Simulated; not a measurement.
**Run report: Ga, single-point calculation**

Ga (8 atoms in the cell), computed with DFT PBE, scalar-relativistic, plane waves, PAW, no spin polarisation.

The structure was made by a generator, so it may or may not be a known phase. Figures and captions count atoms from 1; the log counts them from 0 in places.

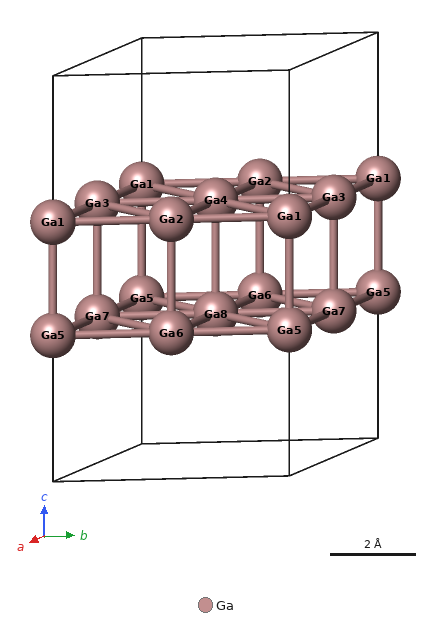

Figure 1. The input geometry (ball-and-stick view of the cell of the calculation, with the vacuum cut short, seen slightly off an axis; atoms are numbered from 1 in the order of the input). Near neighbours in the crystal (not all of them lie inside the picture): Ga has 7 Ga at 2.71 to 2.81 Å.

## Input file
```yaml
crystal:
  lattice:
    - [5.6295736276, 5.632e-07, 0.0]
    - [-2.8147873015, 4.8753534924, 0.0]
    - [0.0, 0.0, 29.17243588]
  atoms:
    - { symbol: Ga, position: [0.0, 0.0, 0.3378198591] }
    - { symbol: Ga, position: [0.0, 0.5, 0.3378198591] }
    - { symbol: Ga, position: [0.5, 0.0, 0.3378198591] }
    - { symbol: Ga, position: [0.5, 0.5, 0.3378198591] }
    - { symbol: Ga, position: [0.0, 0.0, 0.2449220165] }
    - { symbol: Ga, position: [0.0, 0.5, 0.2449220165] }
    - { symbol: Ga, position: [0.5, 0.0, 0.2449220165] }
    - { symbol: Ga, position: [0.5, 0.5, 0.2449220165] }
  periodic: [true, true, false]
basis:
  ecutwfc: 420
kpoints:
  mp_grid: { grid: [6, 6, 1] }
hamiltonian:
  xc: pbe
scf:
  occupations: { method: gaussian, width: 0.2 }
  lower_state_search: "off"
output:
  forces: true
  stress: true
  eigenvalues: true
```

Hardware: 1 thread of Arm Neoverse V1, 24 GiB of memory available, shared host.

Command:
```bash
dft run input.yaml --threads 1 --pin off --max-ram 2048MiB --backend cpu --events-out ev --progress --plain --runs-dir out
```

## What the program printed
```
Engine: dft, aarch64-unknown-linux-gnu
Pseudopotentials: kind: paw
Pseudopotential: Ga, paw, valence charge 13, recommended cutoff 420 eV (normal), Ga.paw
Functional definition: PBE
  parameter kappa = 0.804
  parameter beta = 0.06672455060314922
  exchange = pbe_x(kappa = kappa, mu = beta*pi^2/3)
  correlation = pbe_c(beta = beta)
Crystal: 8 atoms, lattice volume = 800.671 Å³
Basis set: ecut = 420 eV, 15673 PW (Γ), exchange–correlation on 80×80×400 points (8 copies of the dense FFT grid, shifted against one another)
Bands: 63, of which v1, the nominal top of the filled ones, is band 52 counted from 1 (51 counted from 0)
Symmetry: 96 space group operations
Space group: P6/mmm (ITA 191), of the structure as read, at distance tolerance 9.3e-5 Å
k-points: 7 of 36
Non-local potential: Ga, projectors of the file, l = 0: 2, l = 1: 2, l = 2: 3, l = 3: 1
PAW form: soft (Blöchl's): semilocal exchange-correlation on the pseudo side does not see the compensation charge
PAW one-centre angular grid: Ga, 590 points (default); XC on 64 Gauss nodes
Initial density: superposition of atomic densities (neutral atoms: chi_scale 0, normalization atom), corrected by the library's trained network
Initial wavefunctions: pseudopotential atomic-orbital guess
Functional: x = pbe(κ = 0.804, μ = 0.2195149727645171), c = pbe(β = 0.06672455060314922)
SCF iter   1: F=—  HF=-30262.811886 eV  |F-HF|=—  |Δ(HF+E_count)|=         —  Δρ=8.31e-4  dr2=8.30e-3  ethr=1.77e-3  ⟨swp⟩=8.4  Hψ=1876  notcnv=0
preconditioner: auto → LDOS  [insulator: Δε(μ)=0.477 eV  Ē_g=15.019 eV  σ=0.200 eV  W_gap=0.65  n_scr=96 (ndim 8)  ℏωp=13.4 eV  f_vac=0.759  D(μ)=2.41/eV (n_scr^D=6)  ε∞_Penn≈1.8  β→1.0]
SCF iter   2: F=—  HF=-30262.812952 eV  |F-HF|=—  |Δ(HF+E_count)|=   1.07e-3  Δρ=6.75e-4  dr2=7.89e-3  ethr=7.98e-6  ⟨swp⟩=3.9  Hψ=1311  notcnv=0  defer=11
SCF iter   3: F=—  HF=-30262.811184 eV  |F-HF|=—  |Δ(HF+E_count)|=   1.77e-3  Δρ=1.69e-4  dr2=3.14e-4  ethr=7.59e-6  ⟨swp⟩=2.1  Hψ=788  notcnv=0  defer=11
SCF iter   4: F=—  HF=-30262.811063 eV  |F-HF|=—  |Δ(HF+E_count)|=   1.21e-4  Δρ=9.81e-5  dr2=6.94e-5  ethr=3.02e-7  ⟨swp⟩=3.3  Hψ=1180  notcnv=0  defer=11
SCF iter   5: F=—  HF=-30262.810945 eV  |F-HF|=—  |Δ(HF+E_count)|=   1.18e-4  Δρ=9.42e-6  dr2=9.44e-7  ethr=6.67e-8  ⟨swp⟩=3.0  Hψ=832  notcnv=0  defer=10
iter 6 met the thresholds in force, and the SCF goes on: an eigenvalue changes by 10.80 meV, over its tolerance of 10.00 meV (output.eigenvalues, Limitations)
SCF iter   6: F=-30262.810948 eV  HF=-30262.810947 eV  |F-HF|=5.82e-7  |Δ(HF+E_count)|=   2.50e-6  Δρ=3.05e-6  dr2=6.33e-8  ethr=9.62e-11  ⟨swp⟩=19.1  Hψ=3238  notcnv=0
SCF iter   7: F=-30262.810948 eV  HF=-30262.810948 eV  |F-HF|=3.48e-8  |Δ(HF+E_count)|=   5.64e-7  Δρ=7.06e-7  dr2=4.94e-9  ethr=6.09e-11  ⟨swp⟩=6.3  Hψ=1612  notcnv=0
SCF 1 converged in 7 iterations: F = -30262.810948 eV  dr2 = 4.94e-9
  greatest PAW one-centre occupation: 0.994 electrons in one spin orbital (limit 2), on the Ga atom at site 7 (counted from 0), in its partial waves of l = 2
SCF converged after 7 iterations
an eigenvalue changed by more than its tolerance at an iteration that met the thresholds in force, so the SCF went on 1 time: the last check found none over its tolerance
Free energy (F): -30262.810948 eV
Harris-Foulkes:  -30262.810948 eV  (|F-HF|=3.48e-8)
Internal energy: -30262.762774 eV  (E = F + TS)
E sigma→0 (E₀):  -30262.786861 eV
Entropy (-TS):   -0.048174 eV (-6.022 meV/atom)
Fermi energy:    -4.043845 eV
--- Per-component energies (eV) ---
  E_band       = -1708.624339
  E_kinetic    = 914.626009
  E_local      = -216557.501871  (includes V_loc(G=0)·N_el)
  E_nonlocal   = 3375.253381
  E_hartree    = 107130.736668
  E_xc         = -552.726405
  E_vxc        = -461.635394  (∫ρ·V_xc dr)
  E_paw        = -15881.698103  (= ΣΔE_a)
  E_vpaw       = -3240.820507  (= ΣTr[D̂ρ^β])
  E_aug_tail   = -0.000852  (compensation charges beyond the density's cutoff)
  E_ewald      = 91308.548399
  E_smearing   = -0.048174  (= −TS)
  E_closure    = 0.000000  (closes the sum)
  Σ components = -30262.810948   (vs F -30262.810948, Δ=0.00e0)
--- Forces (eV/Å), atoms counted from 1 ---
  atom   1  Ga    -0.00000000     0.00000000    -0.03373440
  atom   2  Ga    -0.00000000     0.00000000    -0.03373440
  atom   3  Ga    -0.00000000     0.00000000    -0.03373440
  atom   4  Ga    -0.00000000     0.00000000    -0.03373440
  atom   5  Ga     0.00000000    -0.00000000     0.03373440
  atom   6  Ga     0.00000000    -0.00000000     0.03373440
  atom   7  Ga     0.00000000    -0.00000000     0.03373440
  atom   8  Ga     0.00000000    -0.00000000     0.03373440
  max |Σ_I F_I| component: 4.31e-26 eV/Å
--- 2D stress c σ (N/m, compression-positive) ---
       -0.153158       0.000000       0.000000
        0.000000      -0.153158       0.000000
        0.000000       0.000000       0.000000
  P = ½ c Tr σ = -0.1532 N/m
--- Band table (eV; the first three rows and the last of 7) ---
  k-point 0: bands = ["-19.1360", "-19.1360", "-19.1360", "-19.1324", "-19.0961", "-19.0961", "-19.0961", "-19.0205", "-19.0205", "-19.0205", "-18.9816", "-18.9390", "-18.9390", "-18.9261", "-18.9261", "-18.8910", "-18.8910", "-18.8910", "-18.8751", "-18.8751", "-18.8751", "-18.8336", "-18.8336", "-18.8336", "-18.7866", "-18.7866", "-18.7548", "-18.7548", "-18.7548", "-18.7175", "-18.7175", "-18.6577", "-18.6577", "-18.6577", "-18.6317", "-18.6317", "-18.6317", "-18.6263", "-18.6263", "-18.6263", "-14.3918", "-12.2495", "-8.2856", "-8.2856", "-8.2856", "-7.3954", "-7.3954", "-7.3954", "-6.8419", "-5.9805", "-5.9805", "-5.9805", "-5.7392", "-5.7392", "-5.7392", "-2.8056", "-1.7409 (-1.7409°)", "-1.7409 (-1.7409°)", "-1.7409 (-1.7409°)", "-0.4680 (-0.4739°)", "0.0698 (-0.0267°)", "0.7282", "1.1465"]
  k-point 1: bands = ["-19.1261", "-19.1183", "-19.1102", "-19.1102", "-19.0850", "-19.0692", "-19.0692", "-19.0117", "-19.0117", "-19.0063", "-18.9657", "-18.9457", "-18.9287", "-18.9191", "-18.9066", "-18.8862", "-18.8844", "-18.8844", "-18.8801", "-18.8801", "-18.8799", "-18.8422", "-18.8422", "-18.8305", "-18.8038", "-18.7897", "-18.7615", "-18.7615", "-18.7523", "-18.7297", "-18.7200", "-18.6762", "-18.6717", "-18.6717", "-18.6550", "-18.6550", "-18.6530", "-18.6470", "-18.6418", "-18.6418", "-14.2158", "-12.0817", "-9.8914", "-8.8468", "-8.8468", "-7.8503", "-6.7720", "-6.7720", "-6.6560", "-6.4836", "-6.4836", "-5.4619", "-4.5905", "-4.5905", "-3.5208", "-2.6293", "-2.5743", "-1.8832", "-1.8832", "-0.2942 (-0.3001°)", "0.2460 (0.1493°)", "0.9024", "1.3228"]
  k-point 2: bands = ["-19.1013", "-19.0885", "-19.0550", "-19.0415", "-19.0415", "-18.9981", "-18.9981", "-18.9902", "-18.9902", "-18.9764", "-18.9666", "-18.9581", "-18.9156", "-18.9017", "-18.9017", "-18.8838", "-18.8686", "-18.8686", "-18.8643", "-18.8630", "-18.8630", "-18.8529", "-18.8494", "-18.8492", "-18.8219", "-18.7982", "-18.7777", "-18.7777", "-18.7625", "-18.7456", "-18.7415", "-18.7415", "-18.7286", "-18.7268", "-18.7104", "-18.7071", "-18.7071", "-18.7029", "-18.6480", "-18.6480", "-13.6830", "-11.5718", "-11.5159", "-9.4653", "-9.3615", "-9.3615", "-7.3116", "-7.3116", "-6.1059", "-4.9484", "-4.9484", "-4.0960", "-2.9979", "-2.9979", "-2.6456", "-2.1159", "-2.1159", "-2.1041", "-0.9874 (-0.9874°)", "-0.4451 (-0.4451°)", "-0.4451 (-0.4451°)", "0.2156", "0.2239"]
  k-point 6: bands = ["-19.0234", "-19.0234", "-19.0234", "-18.9840", "-18.9840", "-18.9840", "-18.9655", "-18.9655", "-18.9655", "-18.9460", "-18.9460", "-18.9266", "-18.9266", "-18.9266", "-18.9191", "-18.8721", "-18.8721", "-18.8721", "-18.8451", "-18.8451", "-18.8441", "-18.8441", "-18.8270", "-18.8270", "-18.8270", "-18.8211", "-18.8211", "-18.8196", "-18.8196", "-18.8196", "-18.7670", "-18.7670", "-18.7670", "-18.7491", "-18.7491", "-18.7491", "-18.7062", "-18.7062", "-18.7062", "-18.6863", "-12.2410", "-12.2410", "-12.2410", "-10.1751", "-10.1751", "-10.1751", "-6.8127", "-5.0063", "-5.0063", "-4.6983", "-4.6983", "-4.6983", "-4.3406", "-3.3366", "-3.3366", "-0.7503", "-0.7503", "-0.7503", "-0.4726", "0.1670", "0.1670", "0.1670", "1.5098"]
  ° read free of the cell's end (the report's vacuum.weakly_bound_levels)
```

## Summary

```tsv
quantity	value
outcome	converged
electrons treated	104
free energy	−30262.8109 eV
Fermi energy	−4.044 eV
gap on the k-point mesh	none (metallic)
largest force (length of the vector)	0.034 eV/Å
wall time	26 s
peak memory	0.92 GiB
```
